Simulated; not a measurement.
**Mg4Cd: one candidate of a structure search**

Where does this trial cell of Mg4Cd go when cell and atoms are let free, and does the end survive a random kick?

Program: an electronic-structure code. Level of theory: DFT PBE, scalar-relativistic, plane waves, PAW. These are calculated values, not measurements.

## 1. The structure to begin with

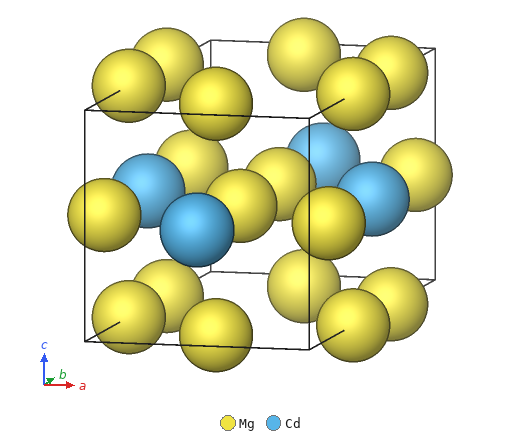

The starting structure, seen slightly off an axis (magnesium yellow, cadmium blue). Atoms on the faces are drawn again on the opposite ones. The cell drawn here is the conventional one.

Structure file:

```cif
data_structure
_symmetry_space_group_name_H-M 'Cmmm'
_symmetry_Int_Tables_number 65
_cell_length_a 4.8115
_cell_length_b 10.5311
_cell_length_c 4.8560
_cell_angle_alpha 90.000
_cell_angle_beta 90.000
_cell_angle_gamma 90.000
_cell_volume 246.05
loop_
_atom_site_label
_atom_site_type_symbol
_atom_site_symmetry_multiplicity
_atom_site_Wyckoff_symbol
_atom_site_fract_x
_atom_site_fract_y
_atom_site_fract_z
_atom_site_occupancy
Mg1 Mg 4 i 0.50000 0.84936 0.00000 1
Mg2 Mg 4 j 0.50000 0.65525 0.50000 1
Cd1 Cd 2 c 0.50000 0.00000 0.50000 1
```

The start is the relaxed end of an invented cell (made as: species swapped into a database cell of SnI4 (P-43m, No. 215)), taken up again for a closer look.

## 2. The guess as it stands, on a coarse mesh

The input, input.yaml:

```yaml
crystal:
  lattice:
    - [2.4057298, -5.2655355, 0.0]
    - [2.4057298, 5.2655355, 0.0]
    - [0.0, 0.0, 4.8560446]
  atoms:
    - { symbol: Mg, position: [0.650638, 0.349362, 0.0] }
    - { symbol: Mg, position: [0.844754, 0.155246, 0.5] }
    - { symbol: Mg, position: [0.349362, 0.650638, 0.0] }
    - { symbol: Mg, position: [0.155246, 0.844754, 0.5] }
    - { symbol: Cd, position: [0.5, 0.5, 0.5] }
basis:
  ecutwfc: 420
kpoints:
  mp_grid: { grid: [4, 4, 4] }
hamiltonian:
  xc: pbe
scf:
  occupations: { method: gaussian, width: 0.1 }
  lower_state_search: "off"
output:
  forces: true
  stress: true
  eigenvalues: true
```

Command:

```console
dft run input.yaml --threads 1 --pin off --max-ram 3072MiB --backend cpu --events-out ev --progress --plain --runs-dir out
```

The program printed, cut to the lines that bear on the results:

```text
Warning: RAYON_NUM_THREADS=1 ignored (pool sized by the plan → 1); use --threads N
[...]
Pseudopotentials: kind: paw
Pseudopotential: Mg, paw, valence charge 10, recommended cutoff 420 eV (normal), Mg.paw
Pseudopotential: Cd, paw, valence charge 20, recommended cutoff 420 eV (normal), Cd.paw
Functional definition: PBE
[...]
Crystal: 5 atoms, lattice volume = 123.027 Å³
Basis set: ecut = 420 eV, 2369 PW (Γ), exchange–correlation on 80×80×72 points (8 copies of the dense FFT grid, shifted against one another)
Bands: 36, of which v1, the nominal top of the filled ones, is band 30 counted from 1 (29 counted from 0)
Symmetry: 8 space group operations
Space group: Cmmm (ITA 65), of the structure as read, at distance tolerance 5.0e-5 Å
[...]
SCF converged after 6 iterations
Free energy (F): -15949.529660 eV
[...]
E sigma→0 (E₀):  -15949.525865 eV
Entropy (-TS):   -0.007590 eV (-1.518 meV/atom)
Fermi energy:    6.511141 eV
[...]
--- Forces (eV/Å), atoms counted from 1 ---
  atom   1  Mg     0.00000000    -0.06312584     0.00000000
  atom   2  Mg     0.00000000     0.03317671     0.00000000
  atom   3  Mg     0.00000000     0.06312584     0.00000000
  atom   4  Mg     0.00000000    -0.03317671     0.00000000
  atom   5  Cd     0.00000000     0.00000000     0.00000000
[...]
--- Stress (GPa, compression-positive) ---
       -0.077464       0.000000       0.000000
        0.000000       0.429372       0.000000
        0.000000       0.000000      -0.685470
  P = ⅓ Tr σ = -0.1112 GPa (-1.112 kbar)
--- Band table (eV; the first three rows and the last of 21) ---
[...]
```

It took 2 s on 1 thread of AMD EPYC 9R45 (Zen 5), shared host; peak memory 0.42 GiB.

Read-out: pressure -0.1 GPa, largest force 0.06 eV/Å, gap on this mesh none (metal). The relaxation goes to the converged mesh at once.

## 3. Final relaxation

Changes to input.yaml since step 2:

```diff
@@ -14,3 +14,3 @@
 kpoints:
-  mp_grid: { grid: [4, 4, 4] }
+  mp_grid: { grid: [8, 8, 8] }
 hamiltonian:
@@ -19,3 +19,2 @@
   occupations: { method: gaussian, width: 0.1 }
-  lower_state_search: "off"
 output:
@@ -24 +23,6 @@
   eigenvalues: true
+relax:
+  adjacent_minimum: "off"
+  f_tol: 0.01
+  max_steps: 80
+  cell: { stress_tol: 0.05 }
```

Command:

```console
dft run input.yaml --threads 1 --pin off --max-ram 3072MiB --backend cpu --events-out ev --progress --plain --runs-dir out
```

The program printed, cut to the lines that bear on the results:

```text
Warning: RAYON_NUM_THREADS=1 ignored (pool sized by the plan → 1); use --threads N
[...]
[... 4 set-up lines as earlier in the session ...]
[...]
Crystal: 5 atoms, lattice volume = 123.027 Å³
[...]
  cell:  # Å, volume = 123.0275 Å³
    - [2.4057298, -5.2655355, 0.0]
    - [2.4057298, 5.2655355, 0.0]
    - [0.0, 0.0, 4.8560446]
  atoms:
    - { symbol: Mg, position: [0.650638, 0.349362, 0.0] }
    - { symbol: Mg, position: [0.844754, 0.155246, 0.49999999999999994] }
    - { symbol: Mg, position: [0.349362, 0.650638, 0.0] }
    - { symbol: Mg, position: [0.155246, 0.844754, 0.49999999999999994] }
    - { symbol: Cd, position: [0.5, 0.5, 0.49999999999999994] }
```

Run time: 19 s. Hardware: 1 thread of AMD EPYC 9R45 (Zen 5), shared host; peak memory 0.63 GiB.

Step by step:

```
step  E - E(step 1) (eV/cell)  largest force component (eV/Å)  pressure (GPa)  volume (Å³)
   1                   0.0000                          0.0006           -0.01       123.03
   2                   0.0000                          0.0007           -0.01       123.03
```

Step 1 is the start. Step 2 repeats the geometry before it on a plane-wave basis chosen anew for that cell, so its energy need not be comparable with the rows above.

Lengths and angles in the start's conventional setting:

|  | before | after | change |
| --- | --- | --- | --- |
| a (Å) | 4.811 | 4.811 | 0.0 % |
| b (Å) | 10.531 | 10.531 | 0.0 % |
| c (Å) | 4.856 | 4.856 | 0.0 % |
| volume (Å³/atom) | 24.61 | 24.61 | 0.0 % |
| shortest distance (Å) | 2.900 | 2.900 | 0.0 % |
| space group (0.01 Å) | Cmmm | Cmmm | same |

Forces and stress were held to the start's 8 operations: a distortion of lower symmetry was not tested.

## 4. Reference for the kick test

The input, input.yaml:

```yaml
crystal:
  lattice:
    - [-4.8114596, 0.0, 0.0]
    - [2.4057298, -5.2655355, 0.0]
    - [0.0, 0.0, 9.7120892]
  atoms:
    - { symbol: Mg, position: [0.650638, 0.301276, 0.0] }
    - { symbol: Mg, position: [0.650638, 0.301276, 0.5] }
    - { symbol: Mg, position: [0.844754, 0.689508, 0.25] }
    - { symbol: Mg, position: [0.844754, 0.689508, 0.75] }
    - { symbol: Mg, position: [0.349362, 0.698724, 0.0] }
    - { symbol: Mg, position: [0.349362, 0.698724, 0.5] }
    - { symbol: Mg, position: [0.155246, 0.310492, 0.25] }
    - { symbol: Mg, position: [0.155246, 0.310492, 0.75] }
    - { symbol: Cd, position: [0.5, 0.0, 0.25] }
    - { symbol: Cd, position: [0.5, 0.0, 0.75] }
basis:
  ecutwfc: 420
kpoints:
  mp_grid: { grid: [6, 6, 2] }
hamiltonian:
  xc: pbe
scf:
  occupations: { method: gaussian, width: 0.2 }
  lower_state_search: "off"
output:
  forces: true
  stress: true
  eigenvalues: true
```

Command:

```console
dft run input.yaml --threads 1 --pin off --max-ram 3072MiB --backend cpu --events-out ev --progress --plain --runs-dir out
```

The program printed, cut to the lines that bear on the results:

```text
Warning: RAYON_NUM_THREADS=1 ignored (pool sized by the plan → 1); use --threads N
[...]
[... 4 set-up lines as earlier in the session ...]
[...]
Crystal: 10 atoms, lattice volume = 246.055 Å³
[...]
  atom   5  Mg     0.00000000     0.04118515     0.00000000
  atom   6  Mg     0.00000000     0.04118515    -0.00000000
  atom   7  Mg     0.00000000     0.00474687    -0.00000000
  atom   8  Mg     0.00000000     0.00474687     0.00000000
[...]
--- Stress (GPa, compression-positive) ---
       -0.153714       0.000000       0.000000
       -0.000000       1.212553       0.000000
        0.000000       0.000000      -0.891404
  P = ⅓ Tr σ = 0.0558 GPa (0.558 kbar)
--- Band table (eV; the first three rows and the last of 26) ---
[...]
```

Wall time 7.7 s (1 thread of AMD EPYC 9R45 (Zen 5), shared host); peak memory 0.67 GiB.

The cell holds 10 atoms, 2 times the relaxed one.

(Continued in part 2 of 4.)
